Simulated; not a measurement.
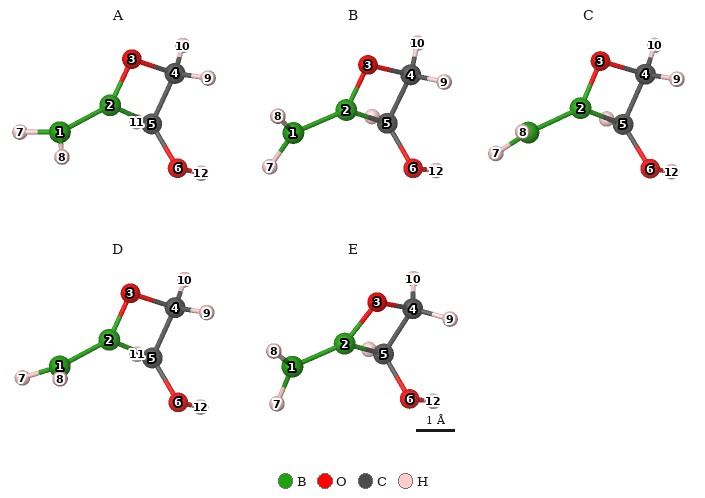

5 geometries from one relaxation of C2H6B2O2 (coarse preliminary run), in shuffled order. The picture is a ball-and-stick view, seen at a tilt.

The start comes from a force field.

All numbers below come from RKS PBE-D4/def2-SVP. Set-up: force threshold 0.03 eV/Å; at most 200 steps.

Question: Put them in the order of the run, from the start to the converged end.

Answer: E, B, C, D, A. They are steps 0, 6, 10, 12, 20, at +22.9 kcal/mol, +4.60 kcal/mol, +2.37 kcal/mol, +0.81 kcal/mol relative to the last. Over 17 accepted moves (20 points after the start) the energy falls by 22.9 kcal/mol. The largest force component goes from 3.7 to 0.014 eV/Å. The line search rejected the trial steps at points 3, 17, 19 of the run, counted from 0. The largest move after the best rigid fit is that of H8, 1.25 Å. Largest moves by element: H 1.25 Å, O 0.45 Å, C 0.14 Å, B 0.13 Å. Among the contacts that change: O3–C4 1.359 → 1.462 Å, B2–O3 1.465 → 1.385 Å, B1–H8 1.158 → 1.220 Å, B2–C5 1.579 → 1.624 Å. Among the angles between lasting bonds that change: C5–C4–H10 108.4° → 118.5°, O3–B2–C5 85.0° → 93.5°, C4–C5–O6 111.6° → 119.7°. Among other motions, torsion angles change about B1–B2 by about 85°. Cost: 26 s on 4 threads of Arm Neoverse V1 (shared host).
